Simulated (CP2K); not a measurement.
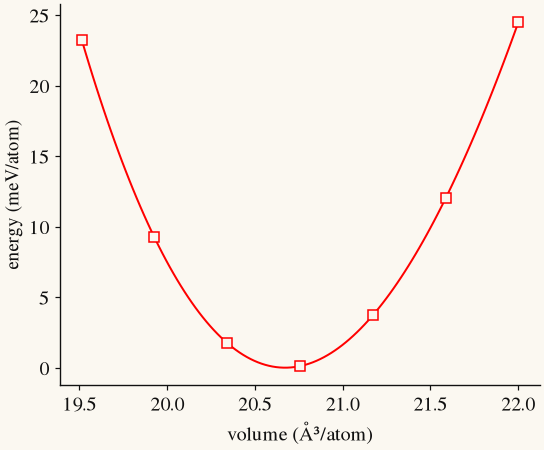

The figure shows the energy against volume for Ta₃AsAu₂O₁₃, space group R3m (No. 160) (cell built by us, not taken from a database).

Structure:
```cif
data_structure
_symmetry_space_group_name_H-M 'P 1'
_symmetry_Int_Tables_number 1
_cell_length_a 7.3352
_cell_length_b 7.3352
_cell_length_c 7.3352
_cell_angle_alpha 91.235
_cell_angle_beta 91.235
_cell_angle_gamma 91.235
_cell_volume 394.40
loop_
_atom_site_label
_atom_site_type_symbol
_atom_site_fract_x
_atom_site_fract_y
_atom_site_fract_z
_atom_site_occupancy
Ta1 Ta 0.23108 0.57229 0.23108 1
Ta2 Ta 0.23108 0.23108 0.57229 1
Ta3 Ta 0.57229 0.23108 0.23108 1
As1 As 0.55878 0.55878 0.55878 1
Au1 Au 0.96559 0.96559 0.96559 1
Au2 Au 0.75105 0.75105 0.75105 1
O1 O 0.40884 0.66762 0.40884 1
O2 O 0.40884 0.40884 0.66762 1
O3 O 0.66762 0.40884 0.40884 1
O4 O 0.49726 0.01313 0.36024 1
O5 O 0.36024 0.49726 0.01313 1
O6 O 0.01313 0.36024 0.49726 1
O7 O 0.36024 0.01313 0.49726 1
O8 O 0.01313 0.49726 0.36024 1
O9 O 0.49726 0.36024 0.01313 1
O10 O 0.10963 0.74806 0.10963 1
O11 O 0.10963 0.10963 0.74806 1
O12 O 0.74806 0.10963 0.10963 1
O13 O 0.30840 0.30840 0.30840 1
```

Computed with CP2K 2026.2: DFT in Gaussian orbitals with a plane-wave density, no spin polarisation; energies at scaled volumes of the given cell, shape and fractions fixed, counted from the fit's minimum, third-order Birch-Murnaghan fit. Level: PBE.

- k mesh: 3×3×3
- occupations: Fermi–Dirac
- smearing width: 0.05 eV
- potentials: GTH PBE with SR DZVP basis
- density cutoff: 8163 eV
- program settings: ngrids 4, basis sets Ta DZVP-MOLOPT-SR-GTH-q13, basis sets As DZVP-MOLOPT-SR-GTH-q5, basis sets Au DZVP-MOLOPT-SR-GTH-q11, basis sets O DZVP-MOLOPT-SR-GTH-q6

From this curve and the settings, what does the calculation give for the pressure at the same points?

The pressure falls from 6.76 GPa at volume 19.51 Å³/atom to −5.59 GPa at 22.00 Å³/atom, and changes sign near 20.68 Å³/atom.

```json
{"volume (Å³/atom)": "19.51", "pressure (GPa)": "6.76"}
{"volume (Å³/atom)": "19.93", "pressure (GPa)": "4.11"}
{"volume (Å³/atom)": "20.34", "pressure (GPa)": "1.73"}
{"volume (Å³/atom)": "20.76", "pressure (GPa)": "-0.41"}
{"volume (Å³/atom)": "21.17", "pressure (GPa)": "-2.32"}
{"volume (Å³/atom)": "21.59", "pressure (GPa)": "-4.04"}
{"volume (Å³/atom)": "22.00", "pressure (GPa)": "-5.59"}
```

Keep in mind: spin-orbit coupling left out, heavy elements; shape and atomic fractions are frozen while scaling, which makes layered, chain and framework solids too stiff.

The PBE equation of state behind this (19 atoms in its input) needed 3.6 min of wall time on 8 threads of Arm Neoverse N1. The host was shared with other jobs.
